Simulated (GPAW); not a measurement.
**1T-CaBr2 monolayer in an electric field**

Aim: the dipole that a field along the normal induces in 1T-CaBr2 monolayer.

Calculated with GPAW 26.7.0; GPAW, PAW setups; layer in a repeated cell with vacuum, relaxation of atoms and in-plane cell, in the first sound run; inputs show where later runs differ.

### 1. The starting structure

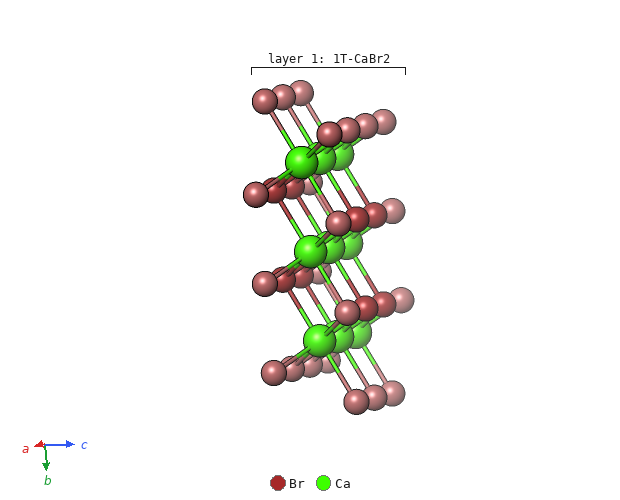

The cell as given, from the side, with the c axis across the page (bromine red, calcium green). 2×2×1 cells are drawn. Some periodic images of atoms are drawn too.

The cell holds 3 atoms: 2 Br and 1 Ca. Cell: a = 4.270 Å, b = 4.270 Å, c = 19.024 Å, α = 90.0°, β = 90.0°, γ = 120.0°. Vacuum lies along c.

### 2. Relaxing the atoms

Forces are removed first; all later runs use this geometry.

File run.py:

```python
import json
import numpy as np
from ase import Atoms
from ase.filters import FrechetCellFilter
from ase.optimize import BFGS
from gpaw import GPAW, PW

slab = Atoms(
    ['Br', 'Ca', 'Br'],
    positions=[
        [2.13500, 1.23264, 8.00000],
        [0.00000, 0.00000, 9.51196],
        [-0.00000, 2.46529, 11.02393]],
    cell=[[4.27, 0.0, 0.0], [-2.135, 3.69793, 0.0], [0.0, 0.0, 19.0239]],
    pbc=[True, True, True])

slab.calc = GPAW(mode=PW(600), xc='PBE', kpts={'size': (9, 9, 1), 'gamma': True},
                 occupations={'name': 'fermi-dirac', 'width': 0.05}, nbands='160%',
                 convergence={'density': 1e-05}, maxiter=200,
                 symmetry={'tolerance': 1e-3}, txt='slab.txt')
result = {}
# The in-plane cell is free; stress needs a cell that repeats along all three vectors
path = []
opt = BFGS(FrechetCellFilter(slab, mask=[1, 1, 0, 0, 0, 1]), maxstep=0.2)
opt.attach(lambda: path.append((slab.get_potential_energy(), slab.positions.tolist(), slab.get_forces().tolist())))
result['relaxed'] = bool(opt.run(fmax=0.02, steps=45))
result['path'] = path
result['cell'] = slab.cell.tolist()
print('in-plane lattice', slab.cell.cellpar().round(4)[[0, 1, 5]])
energy = slab.get_potential_energy()
fermi = slab.calc.get_fermi_level()
v = slab.calc.get_electrostatic_potential().mean((0, 1)) - fermi
n = slab.calc.get_pseudo_density().mean((0, 1))
L = slab.cell[2, 2]
z = np.arange(len(v)) * L / len(v)
low, high = slab.positions[:, 2].min(), slab.positions[:, 2].max()
below, above = np.interp([low - 5.8, high + 5.8], z, v)
slopes = [np.interp(x, z, np.gradient(v, z)) for x in (low - 5.8, high + 5.8)]
eps = np.array([[slab.calc.get_eigenvalues(k, s) for k in range(len(slab.calc.get_ibz_k_points()))]
                for s in range(slab.calc.get_number_of_spins())]) - fermi
top, bottom = eps[eps < 0].max(), eps[eps > 0].min()
dipole = slab.get_dipole_moment()[2]
print(f'energy {energy:.4f} eV, Fermi level {fermi:.4f} eV, dipole {dipole:.5f} e A')
print(f'potential 5.8 A off the faces, from the Fermi level: lower {below:.4f} eV, upper {above:.4f} eV')
print(f'slope of the potential there: lower {slopes[0]:.5f}, upper {slopes[1]:.5f} eV/A')
print(f'nearest levels on the mesh: {top:.4f} and {bottom:.4f} eV')
print('magnetic moment', round(slab.get_magnetic_moment(), 3))
result.update(energy=energy, fermi=fermi, dipole=dipole, below=below, above=above, slopes=slopes, edges=[top, bottom],
              z=z.tolist(), v=v.tolist(), n=n.tolist(), positions=slab.positions.tolist(),
              forces=slab.get_forces(apply_constraint=False).tolist(), moments=slab.get_magnetic_moments().tolist())
json.dump(result, open('result.json', 'w'))
```

Run with:

```sh
OMP_NUM_THREADS=1 OPENBLAS_NUM_THREADS=1 python run.py
```

The log of the run:

```text
Step          Energy          fmax
BFGS:    0      -11.455410        0.245531
BFGS:    1      -11.458431        0.220768
BFGS:    2      -11.470412        0.032261
BFGS:    3      -11.470486        0.023185
BFGS:    4      -11.470537        0.027782
BFGS:    5      -11.470678        0.033812
BFGS:    6      -11.470840        0.031857
BFGS:    7      -11.470957        0.018142
in-plane lattice [  4.2981   4.2981 120.    ]
energy -11.4710 eV, Fermi level -2.3110 eV, dipole 0.00028 e A
potential 5.8 A off the faces, from the Fermi level: lower 4.9005 eV, upper 4.8997 eV
slope of the potential there: lower 0.00019, upper 0.00017 eV/A
nearest levels on the mesh: -2.7078 and 2.3290 eV
magnetic moment 0.0
```

Run time: 3.1 min. Hardware: 1 thread of Intel Xeon Platinum 8488C (Sapphire Rapids), shared host; peak memory 0.38 GiB.

This step gave:

| Property | Result |
| --- | --- |
| dipole along the normal | 2.78e-4 e·Å |
| levels nearest the Fermi level on the mesh | -2.708, 2.329 eV from the Fermi level |

Electrostatic potential energy of an electron (without an applied field's), less the Fermi level, planar mean against z:

```tsv
z (Å)	electrostatic potential energy of an electron (without an applied field's), less the Fermi level, planar mean (eV)
0	4.90
1	4.90
2	4.90
3	4.90
4	4.90
5	4.90
6	4.83
7	3.09
8	-9.38
9	-4.16
10	-4.41
11	-9.33
12	2.96
13	4.82
14	4.90
15	4.90
16	4.90
17	4.90
18	4.90
```

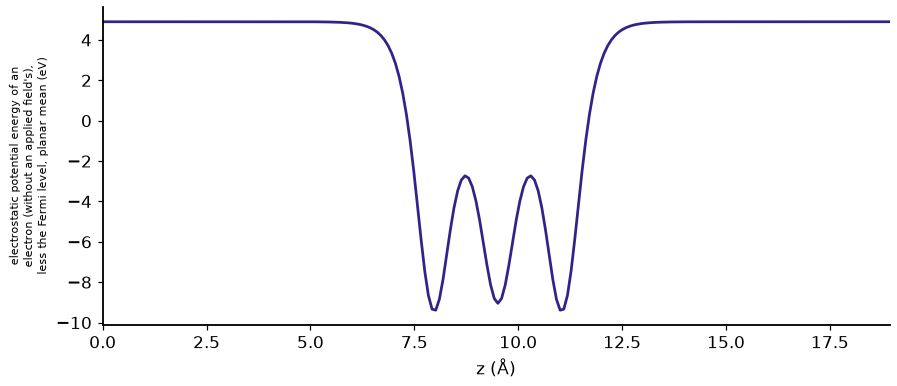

Electrostatic potential energy of an electron (without an applied field's), less the Fermi level, planar mean against z.

Pseudo valence density, planar mean against z:

```tsv
z (Å)	pseudo valence density, planar mean (e/Å³)
4	7.5e-6
5	1.8e-4
6	0.00421
7	0.0961
8	0.252
9	0.304
10	0.319
11	0.254
12	0.102
13	0.00462
14	2.0e-4
15	8.0e-6
```

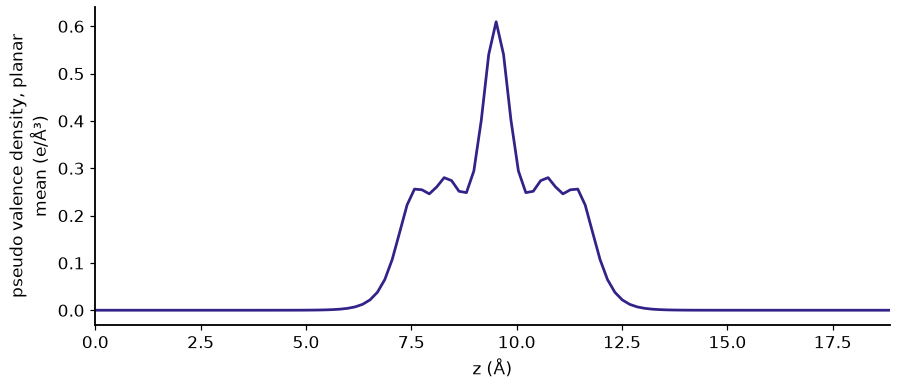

Pseudo valence density, planar mean against z.

The relaxation lowered the energy of the cell by 0.0155 eV (energies extrapolated to zero smearing; the optimiser's log prints free energies). The largest force left on a free atom is 0.012 eV/Å.

### 3. Plane waves, PBE

With the geometry fixed, the planar mean of the potential gives the vacuum level on each side.

This step: GPAW, PAW setups; slab in vacuum (GPAW 26.7.0).

The cell differs from the one that the last finished run ended in (c 19.024 → 19.123 Å).

Changes to run.py since step 2:

```diff
@@ -3,4 +3,2 @@
 from ase import Atoms
-from ase.filters import FrechetCellFilter
-from ase.optimize import BFGS
 from gpaw import GPAW, PW
@@ -10,21 +8,14 @@
     positions=[
-        [2.13500, 1.23264, 8.00000],
-        [0.00000, 0.00000, 9.51196],
-        [-0.00000, 2.46529, 11.02393]],
-    cell=[[4.27, 0.0, 0.0], [-2.135, 3.69793, 0.0], [0.0, 0.0, 19.0239]],
-    pbc=[True, True, True])
+        [2.14906, 1.24076, 8.00000],
+        [0.00000, -0.00000, 9.56162],
+        [-0.00000, 2.48152, 11.12324]],
+    cell=[[4.29812, -0.0, 0.0], [-2.14906, 3.72228, 0.0], [0.0, 0.0, 19.1232]],
+    pbc=[True, True, False])
 
-slab.calc = GPAW(mode=PW(600), xc='PBE', kpts={'size': (9, 9, 1), 'gamma': True},
+slab.calc = GPAW(mode=PW(400), xc='PBE', kpts={'size': (9, 9, 1), 'gamma': True},
                  occupations={'name': 'fermi-dirac', 'width': 0.05}, nbands='160%',
                  convergence={'density': 1e-05}, maxiter=200,
+                 poissonsolver={'dipolelayer': 'xy'},
                  symmetry={'tolerance': 1e-3}, txt='slab.txt')
 result = {}
-# The in-plane cell is free; stress needs a cell that repeats along all three vectors
-path = []
-opt = BFGS(FrechetCellFilter(slab, mask=[1, 1, 0, 0, 0, 1]), maxstep=0.2)
-opt.attach(lambda: path.append((slab.get_potential_energy(), slab.positions.tolist(), slab.get_forces().tolist())))
-result['relaxed'] = bool(opt.run(fmax=0.02, steps=45))
-result['path'] = path
-result['cell'] = slab.cell.tolist()
-print('in-plane lattice', slab.cell.cellpar().round(4)[[0, 1, 5]])
 energy = slab.get_potential_energy()
```

The log of the run:

```text
energy -11.4393 eV, Fermi level -2.4814 eV, dipole 0.00042 e A
potential 5.8 A off the faces, from the Fermi level: lower 5.0597 eV, upper 5.0546 eV
slope of the potential there: lower -0.00001, upper 0.00001 eV/A
nearest levels on the mesh: -2.5508 and 2.4845 eV
magnetic moment 0.0
```

Wall time 20 s (1 thread); peak memory 0.21 GiB.

Numbers from this step:

| Property | Result |
| --- | --- |
| dipole along the normal | 4.23e-4 e·Å |
| levels nearest the Fermi level on the mesh | -2.551, 2.485 eV from the Fermi level |
| upper work function | 5.055 eV |
| lower work function | 5.060 eV |
| upper ionisation energy | 7.605 eV |

The electrostatic potential energy of an electron (without an applied field's), less the Fermi level, planar mean by z:

```tsv
z (Å)	electrostatic potential energy of an electron (without an applied field's), less the Fermi level, planar mean (eV)
0	5.06
1	5.06
2	5.06
3	5.06
4	5.06
5	5.06
6	5.00
7	3.52
8	-9.16
9	-3.56
10	-4.81
11	-8.84
12	2.80
13	4.96
14	5.05
15	5.05
16	5.05
17	5.05
18	5.05
19	5.06
```

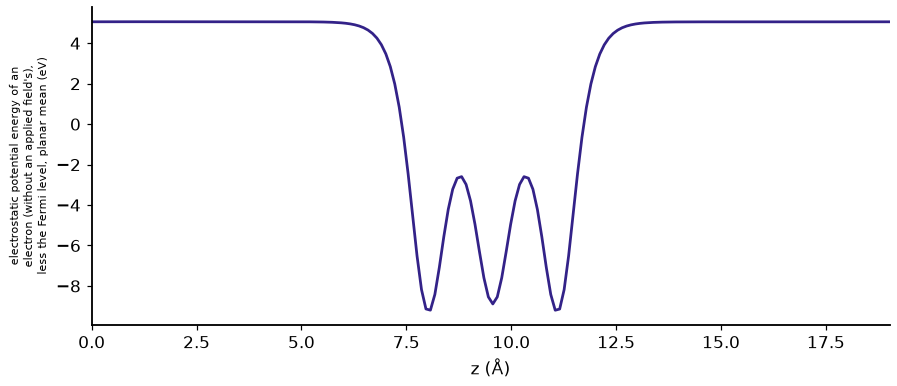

Electrostatic potential energy of an electron (without an applied field's), less the Fermi level, planar mean, plotted against z.

Pseudo valence density, planar mean against z:

```tsv
z (Å)	pseudo valence density, planar mean (e/Å³)
4	6.2e-6
5	1.6e-4
6	0.00372
7	0.0827
8	0.251
9	0.292
10	0.344
11	0.257
12	0.118
13	0.00542
14	2.3e-4
15	9.7e-6
```

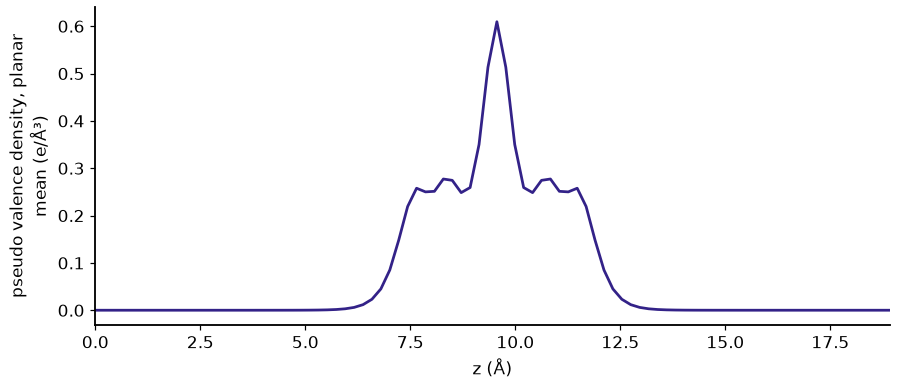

Pseudo valence density, planar mean against z.

The layer is gapped, so the Fermi level lies somewhere inside the gap, set by smearing and numerics, and these work functions are no property of the material; the band edges below the vacuum level are. The potential is flat to 6.4e-6 eV/Å where it is read, so the vacuum is wide enough.

### 4. Field on

A uniform field along the normal polarises the slab; the atoms stay fixed, so this is the electronic response alone.

Changes to run.py since step 3:

```diff
@@ -4,2 +4,3 @@
 from gpaw import GPAW, PW
+from gpaw.external import ConstantElectricField
 
@@ -18,2 +19,3 @@
                  poissonsolver={'dipolelayer': 'xy'},
+                 external=ConstantElectricField(-0.2, [0, 0, 1]),
                  symmetry={'tolerance': 1e-3}, txt='slab.txt')
```

The log of the run:

```text
energy -11.4467 eV, Fermi level -2.7996 eV, dipole -0.07435 e A
potential 5.8 A off the faces, from the Fermi level: lower 4.9554 eV, upper 5.7964 eV
slope of the potential there: lower -0.00000, upper 0.00001 eV/A
nearest levels on the mesh: -2.2305 and 2.8006 eV
magnetic moment 0.0
```

It took 41 s on 1 thread; peak memory 0.3 GiB.

Numbers from this step:

| Item | Value |
| --- | --- |
| dipole along the normal | -0.07435 e·Å |
| levels nearest the Fermi level on the mesh | -2.230, 2.801 eV from the Fermi level |
| potential below the slab, the applied field's own ramp left out | 4.955 eV from the Fermi level |
| potential above the slab, the applied field's own ramp left out | 5.796 eV from the Fermi level |

Table of electrostatic potential energy of an electron (without an applied field's), less the Fermi level, planar mean by z:

```tsv
z (Å)	electrostatic potential energy of an electron (without an applied field's), less the Fermi level, planar mean (eV)
0	5.38
1	4.96
2	4.96
3	4.96
4	4.96
5	4.95
6	4.90
7	3.46
8	-9.08
9	-3.32
10	-4.43
11	-8.31
12	3.48
13	5.69
14	5.79
15	5.80
16	5.80
17	5.80
18	5.80
19	5.53
```

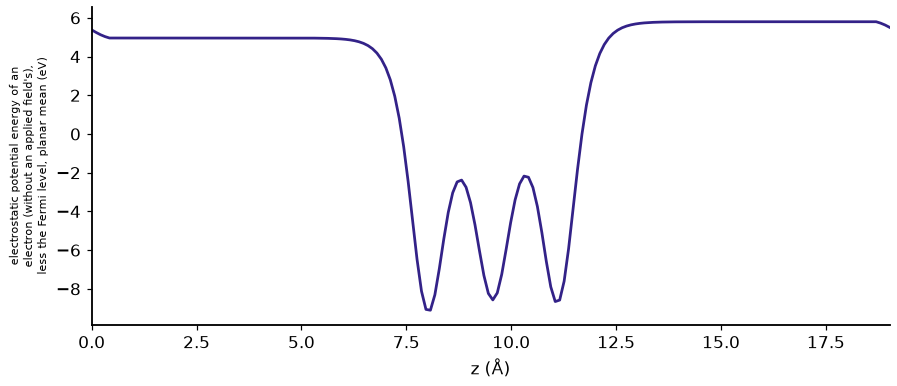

Electrostatic potential energy of an electron (without an applied field's), less the Fermi level, planar mean, plotted against z.

Force by atom:

```tsv
atom	x (eV/Å)	y (eV/Å)	z (eV/Å)	size
Br1	0.000	0.000	0.065	0.065
Ca2	0.000	0.000	-0.110	0.110
Br3	0.000	0.000	0.045	0.045
```

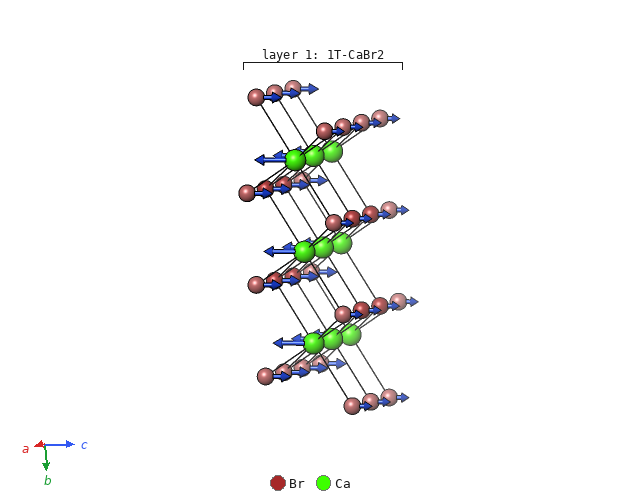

Force as arrows, the longest 0.110 eV/Å. 2×2×1 cells are drawn. Some periodic images of atoms are drawn too.

The dipole is now -0.0744 e Å, against 4.2e-4 in the run without a field.

### 5. Field on

Changes to run.py since step 4:

```diff
@@ -19,3 +19,3 @@
                  poissonsolver={'dipolelayer': 'xy'},
-                 external=ConstantElectricField(-0.2, [0, 0, 1]),
+                 external=ConstantElectricField(-0.1, [0, 0, 1]),
                  symmetry={'tolerance': 1e-3}, txt='slab.txt')
```

The log of the run:

```text
energy -11.4412 eV, Fermi level -2.8113 eV, dipole -0.03717 e A
potential 5.8 A off the faces, from the Fermi level: lower 5.1769 eV, upper 5.5973 eV
slope of the potential there: lower -0.00000, upper 0.00001 eV/A
nearest levels on the mesh: -2.2204 and 2.8139 eV
magnetic moment 0.0
```

Elapsed: 42 s, on 1 thread; peak memory 0.29 GiB.

This step gave:

* dipole along the normal: -0.03717 e·Å
* levels nearest the Fermi level on the mesh: -2.220, 2.814 eV from the Fermi level
* potential below the slab, the applied field's own ramp left out: 5.177 eV from the Fermi level
* potential above the slab, the applied field's own ramp left out: 5.597 eV from the Fermi level

The electrostatic potential energy of an electron (without an applied field's), less the Fermi level, planar mean by z:

```tsv
z (Å)	electrostatic potential energy of an electron (without an applied field's), less the Fermi level, planar mean (eV)
0	5.39
2	5.18
4	5.18
6	5.12
8	-8.95
10	-4.45
12	3.31
14	5.59
16	5.60
18	5.60
```

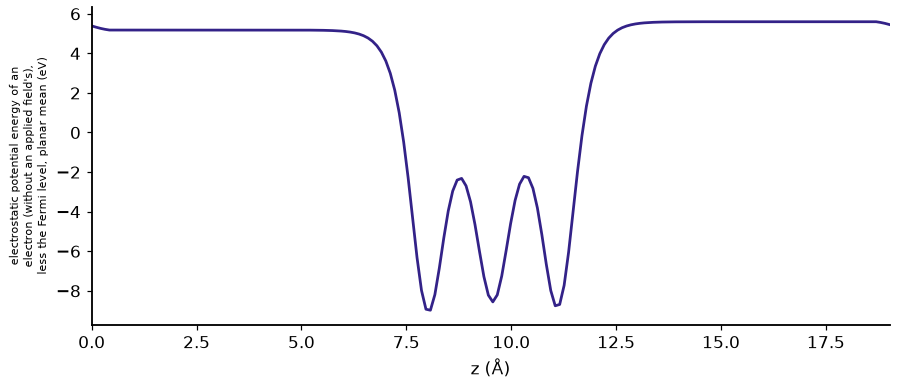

Electrostatic potential energy of an electron (without an applied field's), less the Fermi level, planar mean, plotted against z.

Force by atom:

```tsv
atom	x (eV/Å)	y (eV/Å)	z (eV/Å)	size
Br1	0.0000	0.0000	0.0380	0.0380
Ca2	0.0000	0.0000	-0.0549	0.0549
Br3	0.0000	0.0000	0.0168	0.0168
```

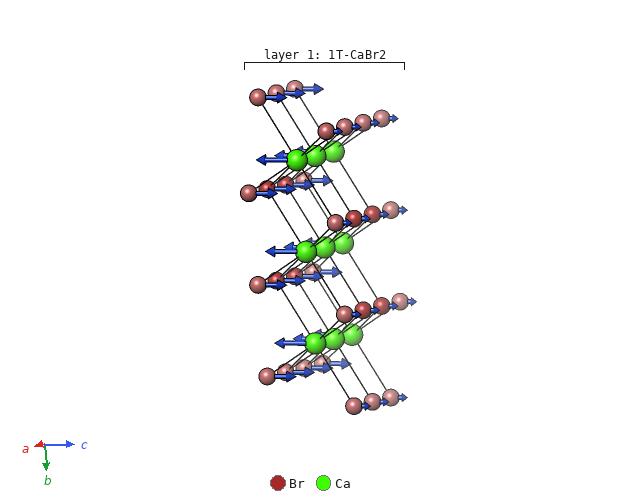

Force as arrows, the longest 0.0549 eV/Å. 2×2×1 cells are drawn. Some periodic images of atoms are drawn too.

The dipole is now -0.0372 e Å, against 4.2e-4 in the run without a field.

### 6. In a field

Changes to run.py since step 5:

```diff
@@ -19,3 +19,3 @@
                  poissonsolver={'dipolelayer': 'xy'},
-                 external=ConstantElectricField(-0.1, [0, 0, 1]),
+                 external=ConstantElectricField(-0.05, [0, 0, 1]),
                  symmetry={'tolerance': 1e-3}, txt='slab.txt')
```

The log of the run:

```text
energy -11.4398 eV, Fermi level -2.8128 eV, dipole -0.01859 e A
potential 5.8 A off the faces, from the Fermi level: lower 5.2834 eV, upper 5.4937 eV
slope of the potential there: lower -0.00000, upper 0.00001 eV/A
nearest levels on the mesh: -2.2193 and 2.8158 eV
magnetic moment 0.0
```

It took 42 s on 1 thread; peak memory 0.3 GiB.

### 7. In a field

Changes to run.py since step 6:

```diff
@@ -19,3 +19,3 @@
                  poissonsolver={'dipolelayer': 'xy'},
-                 external=ConstantElectricField(-0.05, [0, 0, 1]),
+                 external=ConstantElectricField(0.05, [0, 0, 1]),
                  symmetry={'tolerance': 1e-3}, txt='slab.txt')
```

The log of the run:

```text
energy -11.4398 eV, Fermi level -2.8133 eV, dipole 0.01859 e A
potential 5.8 A off the faces, from the Fermi level: lower 5.4941 eV, upper 5.2839 eV
slope of the potential there: lower -0.00001, upper 0.00000 eV/A
nearest levels on the mesh: -2.2188 and 2.8162 eV
magnetic moment 0.0
```

Run time: 42 s. Hardware: 1 thread; peak memory 0.3 GiB.

### 8. Field on

Changes to run.py since step 7:

```diff
@@ -19,3 +19,3 @@
                  poissonsolver={'dipolelayer': 'xy'},
-                 external=ConstantElectricField(0.05, [0, 0, 1]),
+                 external=ConstantElectricField(0.1, [0, 0, 1]),
                  symmetry={'tolerance': 1e-3}, txt='slab.txt')
```

The log of the run:

```text
energy -11.4412 eV, Fermi level -2.8121 eV, dipole 0.03717 e A
potential 5.8 A off the faces, from the Fermi level: lower 5.5982 eV, upper 5.1778 eV
slope of the potential there: lower -0.00001, upper 0.00000 eV/A
nearest levels on the mesh: -2.2195 and 2.8147 eV
magnetic moment 0.0
```

Wall time 42 s (1 thread); peak memory 0.3 GiB.

The dipole is now 0.0372 e Å, against 4.2e-4 in the run without a field.

### 9. In a field

Changes to run.py since step 8:

```diff
@@ -19,3 +19,3 @@
                  poissonsolver={'dipolelayer': 'xy'},
-                 external=ConstantElectricField(0.1, [0, 0, 1]),
+                 external=ConstantElectricField(0.2, [0, 0, 1]),
                  symmetry={'tolerance': 1e-3}, txt='slab.txt')
```

The log of the run:

```text
energy -11.4467 eV, Fermi level -2.8013 eV, dipole 0.07435 e A
potential 5.8 A off the faces, from the Fermi level: lower 5.7981 eV, upper 4.9571 eV
slope of the potential there: lower -0.00001, upper 0.00000 eV/A
nearest levels on the mesh: -2.2287 and 2.8023 eV
magnetic moment 0.0
```

Wall time 43 s (1 thread); peak memory 0.3 GiB.

The dipole is now 0.0744 e Å, against 4.2e-4 in the run without a field.

[end of part 1 of 2]

[Logs are printed without paths, hosts, clocks, repeated set-up lines and the standing remarks that a program may print on its own settings, such as how far it seeks lower states.]

[Hosts, paths, dates, database ids (printed as entryN), source tags and the programs' standing remarks are cut or masked in the printed files.]
